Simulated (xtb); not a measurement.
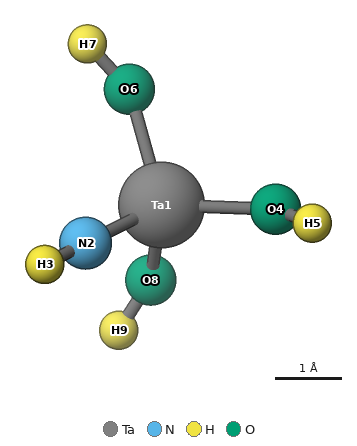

Fig. 1: The structure as given in the input (ball-and-stick view, seen at a tilt; atoms are numbered from 1 in the order of the input). Sticks mark near contacts. Bond lengths as drawn: H–N 1.01 Å, H–O 0.96 Å, N–Ta 1.79 Å and O–Ta 1.87 to 1.89 Å.

TaNH₄O₃: geometry relaxation (part 1 of 4)

System: TaNH₄O₃ (Ta(NH)(OH)3), SMILES [NH]=[Ta]([OH])([OH])[OH].
Method: GFN2-xTB (xtb 6.7.1).

The geometry comes from this level: GFN2-xTB.

Input (start.xyz):
```
9
Ta(NH)(OH)3
Ta     0.00803     0.00666    -0.22187
N     -0.00548    -0.01128     1.56688
H      0.02492    -0.00235     2.57372
O      1.73426     0.41965    -0.82058
H      2.63772     0.63197    -0.58451
O     -1.23972     1.29844    -0.78713
H     -1.87637     1.93977    -0.46896
O     -0.50895    -1.71385    -0.79863
H     -0.77442    -2.56902    -0.45892
```

Hardware: 1 thread of Intel Xeon @ 2.50GHz (Skylake/Cascade Lake), 16 GiB of memory available, shared host.

Launched with:
```bash
xtb --gfn2 --ohess vtight --chrg 0 -- start.xyz > xtb.out
```

The program's output:
```
* xtb version 6.7.1
   ID    Z sym.   atoms
    1   73 Ta     1
    2    7 N      2
    3    1 H      3, 5, 7, 9
    4    8 O      4, 6, 8

           -------------------------------------------------
          |                Calculation Setup                |
           -------------------------------------------------

          program call               : xtb --gfn2 --ohess vtight --chrg 0 -- start.xyz
          coordinate file            : start.xyz
          omp threads                :                     1

           -------------------------------------------------
          |                 G F N 2 - x T B                 |
           -------------------------------------------------

      * Hamiltonian:
        H0-scaling (s, p, d)           1.850000    2.230000    2.230000
        zeta-weighting                 0.500000
      * Dispersion:
        s8                             2.700000
        a1                             0.520000
        a2                             5.000000
        s9                             5.000000
      * Repulsion:
        kExp                           1.500000    1.000000
        rExp                           1.000000
      * Coulomb:
        alpha                          2.000000
        third order                    shell-resolved
        anisotropic                    true
        a3                             3.000000
        a5                             4.000000
        cn-shift                       1.200000
        cn-exp                         4.000000
        max-rad                        5.000000

          ...................................................
          :                      SETUP                      :
          :.................................................:
          :  # basis functions                  30          :
          :  # atomic orbitals                  29          :
          :  # shells                           15          :
          :  # electrons                        32          :
          :  max. iterations                   250          :
          :  Hamiltonian                  GFN2-xTB          :
          :  restarted?                      false          :
          :  GBSA solvation                  false          :
          :  PC potential                    false          :
          :  electronic temp.          300.0000000     K    :
          :  accuracy                    1.0000000          :
          :  -> integral cutoff          0.2500000E+02      :
          :  -> integral neglect         0.1000000E-07      :
          :  -> SCF convergence          0.1000000E-05 Eh   :
          :  -> wf. convergence          0.1000000E-03 e    :
          :  Broyden damping             0.4000000          :
          :  net charge                          0          :
          :  unpaired electrons                  0          :
          ...................................................

 iter      E             dE          RMSdq      gap      omega  full diag
   1    -18.1901012 -0.181901E+02  0.238E+01    2.88       0.0  T
   2    -18.6793851 -0.489284E+00  0.157E+01    6.83       1.0  T
   3    -19.1680131 -0.488628E+00  0.437E+00    5.06       1.0  T
   4    -19.2196896 -0.516766E-01  0.678E+00    3.91       1.0  T
   5    -19.1720286  0.476611E-01  0.547E+00    5.03       1.0  T
   6    -19.2099824 -0.379538E-01  0.370E+00    4.44       1.0  T
   7    -19.2228296 -0.128472E-01  0.317E-01    3.99       1.0  T
   8    -19.2227978  0.318319E-04  0.294E-01    3.99       1.0  T
   9    -19.2229026 -0.104843E-03  0.360E-02    4.03       1.0  T
  10    -19.2229040 -0.136003E-05  0.143E-02    4.03       2.3  T
  11    -19.2229040 -0.336383E-07  0.292E-03    4.03      11.4  T
  12    -19.2229040  0.295007E-08  0.209E-03    4.03      16.0  T
  13    -19.2229040 -0.621400E-08  0.836E-05    4.03     398.8  T
  14    -19.2229040  0.161116E-10  0.721E-05    4.03     462.3  T

   *** convergence criteria satisfied after 14 iterations ***

         #    Occupation            Energy/Eh            Energy/eV
      -------------------------------------------------------------
         1        2.0000           -0.6990370             -19.0218
       ...           ...                  ...                  ...
        10        2.0000           -0.4568012             -12.4302
        11        2.0000           -0.4446501             -12.0995
        12        2.0000           -0.4428433             -12.0504
        13        2.0000           -0.4390006             -11.9458
        14        2.0000           -0.4359752             -11.8635
        15        2.0000           -0.3614517              -9.8356
        16        2.0000           -0.3609993              -9.8233 (HOMO)
        17                         -0.2127506              -5.7892 (LUMO)
        18                         -0.2115623              -5.7569
        19                         -0.1561351              -4.2487
        20                         -0.1537556              -4.1839
        21                         -0.1370498              -3.7293
       ...                                ...                  ...
        29                          0.6715904              18.2749
      -------------------------------------------------------------
                  HL-Gap            0.1482488 Eh            4.0341 eV
             Fermi-level           -0.2868749 Eh           -7.8063 eV

 SCC (total)                   0 d,  0 h,  0 min,  0.007 sec
 SCC setup                      ...        0 min,  0.000 sec (  1.094%)
 Dispersion                     ...        0 min,  0.000 sec (  0.461%)
 classical contributions        ...        0 min,  0.000 sec (  0.253%)
 integral evaluation            ...        0 min,  0.001 sec ( 14.308%)
 iterations                     ...        0 min,  0.004 sec ( 54.335%)
 molecular gradient             ...        0 min,  0.002 sec ( 28.254%)
 printout                       ...        0 min,  0.000 sec (  1.159%)

         :::::::::::::::::::::::::::::::::::::::::::::::::::::
         ::                     SUMMARY                     ::
         :::::::::::::::::::::::::::::::::::::::::::::::::::::
         :: total energy             -19.110096727985 Eh    ::
         :: gradient norm              0.000685125612 Eh/a0 ::
         :: HOMO-LUMO gap              4.034054297008 eV    ::
         ::.................................................::
         :: SCC energy               -19.222894393099 Eh    ::
         :: -> isotropic ES            0.134198748830 Eh    ::
         :: -> anisotropic ES         -0.002846787288 Eh    ::
         :: -> anisotropic XC         -0.001828631540 Eh    ::
         :: -> dispersion             -0.004546565722 Eh    ::
         :: repulsion energy           0.112797665114 Eh    ::
         :: add. restraining           0.000000000000 Eh    ::
         :: total charge               0.000000000000 e     ::
         :::::::::::::::::::::::::::::::::::::::::::::::::::::

      -----------------------------------------------------------
     |                   =====================                   |
     |                        A N C O P T                        |
     |                   =====================                   |
     |               Approximate Normal Coordinate               |
     |                Rational Function Optimizer                |
      -----------------------------------------------------------
      -----------------------------------------------------------
     |                   =====================                   |
     |                        A N C O P T                        |
     |                   =====================                   |
     |               Approximate Normal Coordinate               |
     |                Rational Function Optimizer                |
      -----------------------------------------------------------

          ...................................................
          :                      SETUP                      :
          :.................................................:
          :   optimization level         verytight          :
          :   max. optcycles                   200          :
          :   ANC micro-cycles                  20          :
          :   degrees of freedom                21          :
          :.................................................:
          :   RF solver                   davidson          :
          :   write xtbopt.log                true          :
          :   linear?                        false          :
          :   energy convergence         0.1000000E-06 Eh   :
          :   grad. convergence          0.2000000E-03 Eh/α :
          :   maxmium RF displ.          1.0000000          :
          :   Hlow (freq-cutoff)         0.1000000E-01      :
          :   Hmax (freq-cutoff)         5.0000000          :
          :   S6 in model hess.         20.0000000          :
          ...................................................

generating ANC from exact Hessian ...
Using Lindh-Hessian (1995)
 Shifting diagonal of input Hessian by    9.6702339871376827E-003
 Lowest  eigenvalues of input Hessian
    0.000000    0.000000    0.000000    0.000000    0.000000    0.000000
    0.010000    0.010115    0.015459    0.019059    0.021230    0.023399
    0.029229    0.068419    0.074097    0.091779    0.145625    0.155821
 Highest eigenvalues
    0.593832    0.622255    1.375277    1.425181    1.447574    1.498552

........................................................................
.............................. CYCLE    1 ..............................
........................................................................

 iter      E             dE          RMSdq      gap      omega  full diag
   1    -19.2229040 -0.192229E+02  0.519E-05    4.03       0.0  T
   2    -19.2229040  0.158806E-11  0.758E-05    4.03     440.0  T
   3    -19.2229040 -0.546407E-11  0.145E-05    4.03    2305.5  T
     SCC iter.                  ...        0 min,  0.001 sec
     gradient                   ...        0 min,  0.002 sec
 * total energy  :   -19.1100967 Eh     change       -0.1975309E-10 Eh
   gradient norm :     0.0006853 Eh/α   predicted     0.0000000E+00 (-100.00%)
   displ. norm   :     0.0099056 α      lambda       -0.1669690E-05
   maximum displ.:     0.0064444 α      in ANC's #6, #4, #3, ...

........................................................................
.............................. CYCLE    2 ..............................
........................................................................

 iter      E             dE          RMSdq      gap      omega  full diag
   1    -19.2230067 -0.192230E+02  0.194E-02    4.03       0.0  T
   2    -19.2230067 -0.199880E-07  0.127E-02    4.03       2.6  T
   3    -19.2230066  0.440960E-07  0.824E-03    4.03       4.0  T
   4    -19.2230067 -0.638798E-07  0.181E-03    4.03      18.4  T
   5    -19.2230067 -0.249290E-08  0.979E-04    4.03      34.1  T
   6    -19.2230067  0.403695E-10  0.407E-04    4.03      82.0  T
     SCC iter.                  ...        0 min,  0.002 sec
     gradient                   ...        0 min,  0.002 sec
 * total energy  :   -19.1100983 Eh     change       -0.1612595E-05 Eh
   gradient norm :     0.0003178 Eh/α   predicted    -0.8342130E-06 ( -48.27%)
   displ. norm   :     0.0151042 α      lambda       -0.1499522E-05
   maximum displ.:     0.0080071 α      in ANC's #4, #6, #1, ...

........................................................................
.............................. CYCLE    3 ..............................
........................................................................

 iter      E             dE          RMSdq      gap      omega  full diag
   1    -19.2230748 -0.192231E+02  0.246E-02    4.03       0.0  T
   2    -19.2230749 -0.161455E-07  0.137E-02    4.04       2.4  T
   3    -19.2230748  0.573991E-07  0.873E-03    4.03       3.8  T
   4    -19.2230749 -0.746530E-07  0.219E-03    4.04      15.2  T
   5    -19.2230749  0.871481E-10  0.145E-03    4.04      22.9  T
   6    -19.2230749 -0.182110E-08  0.351E-04    4.04      94.9  T
   7    -19.2230749 -0.157680E-09  0.155E-04    4.04     215.6  T
     SCC iter.                  ...        0 min,  0.002 sec
     gradient                   ...        0 min,  0.002 sec
 * total energy  :   -19.1100999 Eh     change       -0.1567412E-05 Eh
   gradient norm :     0.0006176 Eh/α   predicted    -0.7490689E-06 ( -52.21%)
   displ. norm   :     0.0272431 α      lambda       -0.2245378E-05
   maximum displ.:     0.0172256 α      in ANC's #4, #1, #11, ...

........................................................................
.............................. CYCLE    4 ..............................
........................................................................

 iter      E             dE          RMSdq      gap      omega  full diag
   1    -19.2230682 -0.192231E+02  0.415E-02    4.04       0.0  T
   2    -19.2230683 -0.750091E-07  0.214E-02    4.04       1.6  T
   3    -19.2230683 -0.343670E-07  0.607E-03    4.04       5.5  T
   4    -19.2230683  0.496331E-08  0.426E-03    4.04       7.8  T
   5    -19.2230683 -0.133475E-07  0.195E-03    4.04      17.1  T
   6    -19.2230683 -0.178225E-08  0.394E-04    4.04      84.6  T
   7    -19.2230683  0.127010E-10  0.142E-04    4.04     234.3  T
     SCC iter.                  ...        0 min,  0.002 sec
     gradient                   ...        0 min,  0.002 sec
 * total energy  :   -19.1101023 Eh     change       -0.2393436E-05 Eh
   gradient norm :     0.0006092 Eh/α   predicted    -0.1121755E-05 ( -53.13%)
   displ. norm   :     0.0327099 α      lambda       -0.2460734E-05
   maximum displ.:     0.0233114 α      in ANC's #4, #11, #1, ...

........................................................................
.............................. CYCLE    5 ..............................
........................................................................
```

Time and hardware: the xtb run behind this (9 atoms in its input) took 0.42 s on one thread of Intel Xeon Platinum 8259CL (Skylake/Cascade Lake). The machine was shared with other jobs.
